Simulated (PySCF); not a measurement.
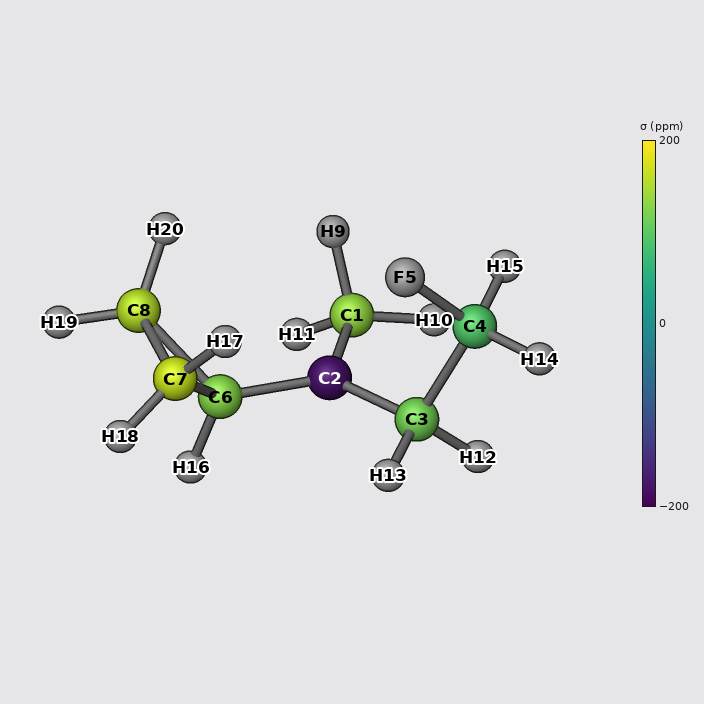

Atoms are coloured by their isotropic NMR shieldings (C only, the others grey). Charge +1, singlet. Geometry: an image of a reaction path computed with GFN2-xTB, not a minimum. Method: GIAO PBE0/pcSseg-1 NMR shielding, non-relativistic, gas phase (PySCF 2.14.0).

Q: Which C atom is the most shielded (lowest chemical shift)?

A: C7 (167.1 ppm).

Q: Which C atom is the least shielded (highest chemical shift)?

A: C2 (−179.3 ppm).

Q: How wide is the range of C shifts?

A: 346.4 ppm.

Give the isotropic NMR shieldings of the C atoms atom by atom.

```tsv
atom	σ (ppm)
C1	135.2
C2	−179.3
C3	115.1
C4	92.6
C6	127.6
C7	167.1
C8	155.3
```

The PBE0/pcSseg-1 NMR shielding run behind this (20 atoms in its input) took 35 s (wall time) on one thread of Intel Xeon Platinum 8259CL, with a peak memory of 1 GiB. The host was shared with other jobs.
